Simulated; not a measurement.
# C2H7BSi: atomisation energy in Python

How much energy holds C2H7BSi together? A script is to give an atomisation energy; the system is C2H7BSi. SMILES: C=CB[SiH3].

Computed with the Python package of the program. Level of theory: PBE0/cc-pVDZ.

## Step 1: Starting point

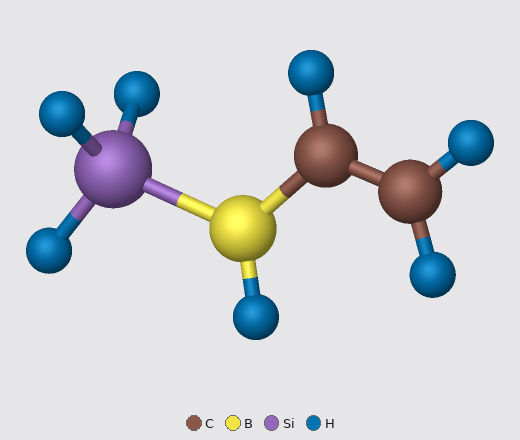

The structure that the script starts from, seen from a chosen angle (carbon brown, boron yellow, silicon purple, hydrogen blue).

No structure file is read: the coordinates are typed or built in the script.

## Step 2: Script

run_tae.py reads:

```python
# -*- coding: utf-8 -*-
"""Atomisation energy of C2H7BSi at the given geometry."""

from collections import Counter
import logging
import sys

import dft as az

logging.basicConfig(stream=sys.stdout, format="%(name)s: %(message)s")
log = logging.getLogger("c2h7bsi")
log.setLevel(logging.INFO)

BASIS = "cc-pVDZ"
FUNCTIONAL = "pbe0"


def energy_of(molecule, charge=0, unpaired=0):
    calc = molecule.calculation().basis(gaussian=BASIS).functional(FUNCTIONAL)
    if charge:
        calc = calc.charge(charge)
    if unpaired:
        calc = calc.spin("collinear", total=unpaired)
    return calc.run(threads=1, pin="off").report["free_energy_ev"]

geometry = (
    az.Crystal.molecule()
    .atom("C", (0.2135, 2.2023, -0.1897))
    .atom("C", (0.1684, 1.0149, 0.3166))
    .atom("B", (-0.1993, -0.2378, -0.5692))
    .atom("Si", (-0.0708, -1.999, 0.235))
    .atom("H", (0.4054, 3.0929, 0.4081))
    .atom("H", (-0.0759, 2.4348, -1.2484))
    .atom("H", (0.4439, 0.8835, 1.3701))
    .atom("H", (-0.3984, -0.1035, -1.7064))
    .atom("H", (1.203, -2.2747, 0.8062))
    .atom("H", (-0.4924, -3.0071, -0.7588))
    .atom("H", (-1.1321, -2.0632, 1.3571))
)

# unpaired electrons of the ground-state atoms
unpaired = {"C": 2, "B": 1, "Si": 2, "H": 1}
counts = Counter(site.symbol for site in geometry.cartesian_sites)
atom_energy = {s: energy_of(az.Crystal.molecule().atom(s, (0, 0, 0)), 0, unpaired[s]) for s in counts}
whole = energy_of(geometry, 0, 0)
for s, e in atom_energy.items():
    log.info(f"{s:2s} x{counts[s]}  {e:14.5f} eV")
log.info(f"C2H7BSi: {whole:.5f} eV")
split = sum(counts[s] * e for s, e in atom_energy.items()) - whole
log.info(f"atomisation energy (no zero-point term): {split:.3f} eV, {split / sum(counts.values()):.3f} eV an atom")
```

## Step 3: The input behind the calls

The package turns the script's settings into the engine's input (first run):

```yaml
crystal:
  periodic: [false, false, false]
  atoms:
    - { symbol: C, position_ang: [0.0, 0.0, 0.0] }
basis:
  gaussian:
    orbitals: cc-pVDZ
hamiltonian:
  xc: pbe0
magnetization:
  spin_polarized: true
  initial_magnetization: 2.0
```

## Step 4: The run

Run with:

```bash
> python run_tae.py
```

Output:

```text
c2h7bsi: C  x2     -1028.56355 eV
c2h7bsi: B  x1      -669.83334 eV
c2h7bsi: Si x1     -7870.82154 eV
c2h7bsi: H  x7       -13.61358 eV
c2h7bsi: C2H7BSi: -10733.06164 eV
c2h7bsi: atomisation energy (no zero-point term): 39.985 eV, 3.635 eV an atom
```

Run time: 3.1 s. Hardware: 1 thread of Arm Neoverse V2, shared host; peak memory 0.23 GiB.

## Step 5: Inputs of later runs

The engine's inputs for some of the other runs:

Run 2, against run 1:

```diff
@@ -4 +4 @@
-    - { symbol: C, position_ang: [0.0, 0.0, 0.0] }
+    - { symbol: B, position_ang: [0.0, 0.0, 0.0] }
@@ -12 +12 @@
-  initial_magnetization: 2.0
+  initial_magnetization: 1.0
```

Run 3, against run 1:

```diff
@@ -4 +4 @@
-    - { symbol: C, position_ang: [0.0, 0.0, 0.0] }
+    - { symbol: Si, position_ang: [0.0, 0.0, 0.0] }
```

Run 4, against run 1:

```diff
@@ -4 +4 @@
-    - { symbol: C, position_ang: [0.0, 0.0, 0.0] }
+    - { symbol: H, position_ang: [0.0, 0.0, 0.0] }
@@ -12 +12 @@
-  initial_magnetization: 2.0
+  initial_magnetization: 1.0
```

## Step 6: The engine's runs

From the records of these 5 runs:

```tsv
run	system	unpaired or total moment	energy (eV)	<S²>	SCF cycles	CPU time (s)
1	C	2	-1028.5635	2.00	10	0.1
2	B	1	-669.8333	0.75	12	0.1
3	Si	2	-7870.8215	2.00	11	0.16
4	H	1	-13.6136	0.75	6	0.04
5	C2H7BSi	not set	-10733.0616	0.00	16	2.2
```

Totals carry meaning only in balanced differences at one level of theory.

## Step 7: Outcome

| quantity | value |
| --- | --- |
| atomisation energy, no zero point | 39.985 eV |
| runs compared | 5 |

What this shows: Zero-point motion and spin-orbit terms of the atoms are left out, and both would lower it. 39.985 eV from the electronic energies, without the zero-point term. Reading the output:
- The geometry is a force-field or estimated start, not a minimum of this method, and the basis set is short of its limit. All parts are taken at fixed geometry, without zero-point energy.
- For Al to Cl the sets with a tight d function, cc-pV(X+d)Z, are usual.
